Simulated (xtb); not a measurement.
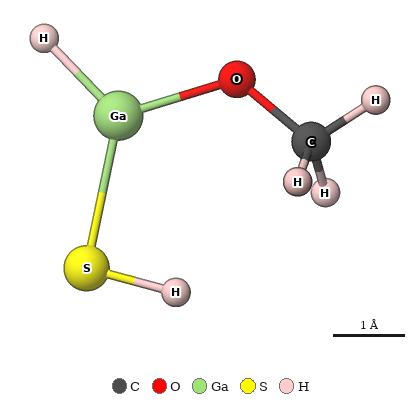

Fig. 1: The structure as given in the input (ball-and-stick view, seen at a tilt). Sticks mark near contacts.

Run report: CH₅GaOS, energy and gradient calculation

System: CH₅GaOS, SMILES C[O][GaH][SH].
Method: GFN1-xTB (xtb 6.7.1).

The geometry comes from this level: PBE0-D4/def2-TZVP.

The input (struc.tmol)
```
$coord
      0.601499825468      2.467226428311     -0.075400072373  c
     -1.657289811297      1.178244238704     -0.583736399897  o
     -2.028998940011     -2.157878261710     -0.355646456655  ga
      1.277832805472     -4.398715500291      0.795007780630  s
      2.143705315775      1.888025371114     -1.336981233173  h
      0.283080973469      4.489044409049     -0.363772278990  h
      1.239093419917      2.204743469601      1.881600302290  h
     -4.646080650005     -3.302296402784     -0.978878132556  h
      2.786968088598     -2.368393751993      1.017806490723  h
$end
```

File .CHRG
```
0
```

File .UHF
```
0
```

Hardware: 1 thread of Intel Xeon (Emerald Rapids), 16 GiB of memory available, shared host.

Command:
```bash
xtb struc.tmol --gfn1 --json --grad -P 1 > run.log 2> xtb.err
```

What the program printed
```
* xtb version 6.7.1
   ID    Z sym.   atoms
    1    6 c      1
    2    8 o      2
    3   31 ga     3
    4   16 s      4
    5    1 h      5-9

           -------------------------------------------------
          |                Calculation Setup                |
           -------------------------------------------------

          program call               : xtb struc.tmol --gfn1 --json --grad -P 1
          coordinate file            : struc.tmol
          omp threads                :                     1

########################################################################
[WARNING] Please study the warnings concerning your input carefully
-1- prog_main_parseArguments: The use of '--gfn1' is discouraged, please use '--gfn 1' next time
########################################################################

           -------------------------------------------------
          |                 G F N 1 - x T B                 |
           -------------------------------------------------

      * Hamiltonian:
        H0-scaling (s, p, d)           1.850000    2.250000    2.000000
        zeta-weighting                 0.000000
      * Dispersion:
        s8                             2.400000
        a1                             0.630000
        a2                             5.000000
        s9                             0.000000
      * Repulsion:
        kExp                           1.500000
        rExp                           1.000000
      * Coulomb:
        alpha                          2.000000
        third order                    atomic
        anisotropic                    false
      * Halogen bond correction:
        rad-scale                      1.300000
        damping                        0.440000

          ...................................................
          :                      SETUP                      :
          :.................................................:
          :  # basis functions                  38          :
          :  # atomic orbitals                  36          :
          :  # shells                           20          :
          :  # electrons                        24          :
          :  # halogen bonds                     0          :
          :  max. iterations                   250          :
          :  Hamiltonian                  GFN1-xTB          :
          :  restarted?                      false          :
          :  GBSA solvation                  false          :
          :  PC potential                    false          :
          :  electronic temp.          300.0000000     K    :
          :  accuracy                    1.0000000          :
          :  -> integral cutoff          0.2500000E+02      :
          :  -> integral neglect         0.1000000E-07      :
          :  -> SCF convergence          0.1000000E-05 Eh   :
          :  -> wf. convergence          0.2000000E-04 e    :
          :  Broyden damping             0.4000000          :
          :  net charge                          0          :
          :  unpaired electrons                  0          :
          ...................................................

 iter      E             dE          RMSdq      gap      omega  full diag
   1    -14.6319319 -0.146319E+02  0.597E+00    5.62       0.0  T
   2    -14.6722505 -0.403186E-01  0.353E+00    6.58       1.0  T
   3    -14.6718303  0.420270E-03  0.122E+00    6.12       1.0  T
   4    -14.6748222 -0.299191E-02  0.228E-01    6.45       1.0  T
   5    -14.6749975 -0.175386E-03  0.150E-02    6.39       2.2  T
   6    -14.6750004 -0.282814E-05  0.563E-03    6.39       5.9  T
   7    -14.6750005 -0.143327E-06  0.220E-03    6.39      15.2  T
   8    -14.6750005 -0.111775E-07  0.570E-04    6.39      58.5  T
   9    -14.6750005 -0.165203E-08  0.817E-05    6.39     408.1  T
  10    -14.6750005 -0.195826E-10  0.455E-05    6.39     733.0  T

   *** convergence criteria satisfied after 10 iterations ***

         #    Occupation            Energy/Eh            Energy/eV
      -------------------------------------------------------------
         1        2.0000           -0.8505768             -23.1454
       ...           ...                  ...                  ...
         6        2.0000           -0.5479675             -14.9110
         7        2.0000           -0.5308822             -14.4460
         8        2.0000           -0.5046058             -13.7310
         9        2.0000           -0.4474849             -12.1767
        10        2.0000           -0.4439582             -12.0807
        11        2.0000           -0.4291829             -11.6787
        12        2.0000           -0.4224084             -11.4943 (HOMO)
        13                         -0.1876985              -5.1075 (LUMO)
        14                         -0.1559508              -4.2436
        15                         -0.1426872              -3.8827
        16                         -0.1164610              -3.1691
        17                         -0.1092915              -2.9740
       ...                                ...                  ...
        36                          0.8627318              23.4761
      -------------------------------------------------------------
                  HL-Gap            0.2347099 Eh            6.3868 eV
             Fermi-level           -0.3050534 Eh           -8.3009 eV

 SCC (total)                   0 d,  0 h,  0 min,  0.007 sec
 SCC setup                      ...        0 min,  0.000 sec (  1.062%)
 Dispersion                     ...        0 min,  0.000 sec (  0.440%)
 classical contributions        ...        0 min,  0.000 sec (  0.183%)
 integral evaluation            ...        0 min,  0.002 sec ( 25.676%)
 iterations                     ...        0 min,  0.002 sec ( 27.227%)
 molecular gradient             ...        0 min,  0.003 sec ( 44.273%)
 printout                       ...        0 min,  0.000 sec (  1.037%)

         :::::::::::::::::::::::::::::::::::::::::::::::::::::
         ::                     SUMMARY                     ::
         :::::::::::::::::::::::::::::::::::::::::::::::::::::
         :: total energy             -14.590867295794 Eh    ::
         :: gradient norm              0.027804730380 Eh/a0 ::
         :: HOMO-LUMO gap              6.386781709093 eV    ::
         ::.................................................::
         :: SCC energy               -14.675000527307 Eh    ::
         :: -> electrostatic           0.055200674882 Eh    ::
         :: repulsion energy           0.086848879184 Eh    ::
         :: dispersion energy         -0.002715647671 Eh    ::
         :: halogen bond corr.         0.000000000000 Eh    ::
         :: add. restraining           0.000000000000 Eh    ::
         :: total charge               0.000000000000 e     ::
         :::::::::::::::::::::::::::::::::::::::::::::::::::::

           -------------------------------------------------
          |                Property Printout                |
           -------------------------------------------------

    * Orbital Energies and Occupations

         #    Occupation            Energy/Eh            Energy/eV
      -------------------------------------------------------------
         1        2.0000           -0.8505768             -23.1454
         2        2.0000           -0.7406624             -20.1544
         3        2.0000           -0.6358770             -17.3031
         4        2.0000           -0.5769278             -15.6990
         5        2.0000           -0.5548184             -15.0974
         6        2.0000           -0.5479675             -14.9110
         7        2.0000           -0.5308822             -14.4460
         8        2.0000           -0.5046058             -13.7310
         9        2.0000           -0.4474849             -12.1767
        10        2.0000           -0.4439582             -12.0807
        11        2.0000           -0.4291829             -11.6787
        12        2.0000           -0.4224084             -11.4943 (HOMO)
        13                         -0.1876985              -5.1075 (LUMO)
        14                         -0.1559508              -4.2436
        15                         -0.1426872              -3.8827
        16                         -0.1164610              -3.1691
        17                         -0.1092915              -2.9740
        18                         -0.0940892              -2.5603
        19                         -0.0527480              -1.4353
        20                         -0.0470733              -1.2809
        21                         -0.0268784              -0.7314
        22                         -0.0230900              -0.6283
        23                         -0.0228604              -0.6221
       ...                                ...                  ...
        36                          0.8627318              23.4761
      -------------------------------------------------------------
                  HL-Gap            0.2347099 Eh            6.3868 eV
             Fermi-level           -0.3050534 Eh           -8.3009 eV

  Mulliken/CM5 charges         n(s)   n(p)   n(d)
     1c     0.18826  0.07028   0.962  2.850  0.000
     2o    -0.52301 -0.61695   1.648  4.875  0.000
     3ga    0.46342  0.44156   1.140  1.074  0.322
     4s    -0.21905 -0.29083   1.888  4.340 -0.009
     5h     0.00396  0.06259   0.996  0.000  0.000
     6h     0.01836  0.07769   0.982  0.000  0.000
     7h     0.00394  0.06258   0.996  0.000  0.000
     8h    -0.07978 -0.02053   1.080  0.000  0.000
     9h     0.14389  0.21361   0.856  0.000  0.000

Wiberg/Mayer (AO) data.
largest (>0.10) Wiberg bond orders for each atom

 ---------------------------------------------------------------------------
     #   Z sym  total        # sym  WBO       # sym  WBO       # sym  WBO
 ---------------------------------------------------------------------------
     1   6 c    3.941 --     6 h    0.979     5 h    0.974     7 h    0.974
                             2 o    0.968
     2   8 o    2.128 --     3 ga   1.003     1 c    0.968
     3  31 ga   3.215 --     4 s    1.241     2 o    1.003     8 h    0.868
     4  16 s    2.321 --     3 ga   1.241     9 h    0.932
     5   1 h    1.013 --     1 c    0.974
     6   1 h    1.019 --     1 c    0.979
     7   1 h    1.013 --     1 c    0.974
     8   1 h    0.997 --     3 ga   0.868
     9   1 h    0.984 --     4 s    0.932
 ---------------------------------------------------------------------------

Topologies differ in total number of bonds
Writing topology from bond orders to xtbtopo.mol

 dipole moment from electron density (au)
     X       Y       Z
   0.5535   0.1876   0.1389  total (Debye):    1.527

           -------------------------------------------------
          | TOTAL ENERGY              -14.590867295794 Eh   |
          | GRADIENT NORM               0.027804730380 Eh/α |
          | HOMO-LUMO GAP               6.386781709093 eV   |
           -------------------------------------------------

------------------------------------------------------------------------
------------------------------------------------------------------------
 total:
 *  cpu-time:     0 d,  0 h,  0 min,  0.013 sec
 * ratio c/w:     0.992 speedup
 SCF:
 *  cpu-time:     0 d,  0 h,  0 min,  0.007 sec
 * ratio c/w:     1.000 speedup
```

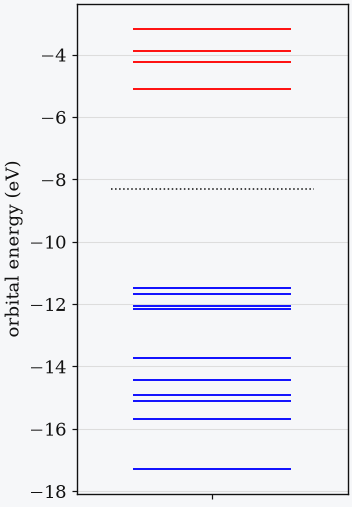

Fig. 2: Orbital energies near the frontier; the dotted line parts filled from empty levels, and levels within 0.02 eV of each other stand side by side. Highest filled −11.49 eV, lowest empty −5.11 eV, 6.38 eV apart.

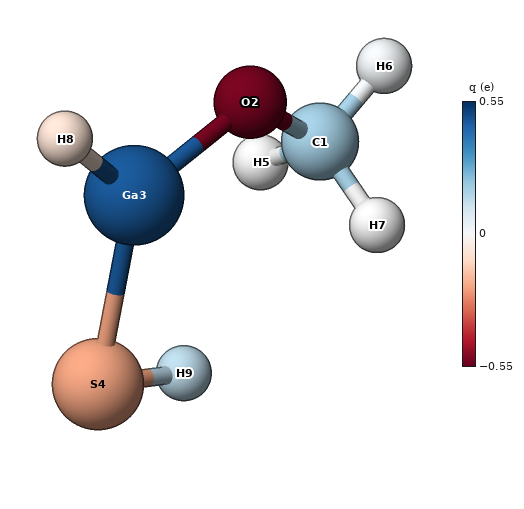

Fig. 3: Mulliken charges, as the colour of each atom (ball-and-stick view, seen at a tilt; atoms are numbered from 1 in the order of the input). By element: C +0.19, O −0.52, Ga +0.46, S −0.22 and H −0.08 to +0.14 e.

Summary

| quantity | value |
| --- | --- |
| outcome | converged |
| electrons treated | 24 |
| total energy | −14.590867 hartree |
| dispersion energy | −0.002716 hartree |
| basis functions | 38 |
| largest force | 0.896 eV/Å |
| HOMO | −11.49 eV |
| LUMO | −5.11 eV |
| dipole moment | 1.53 D |
| peak memory | 0.074 GiB |
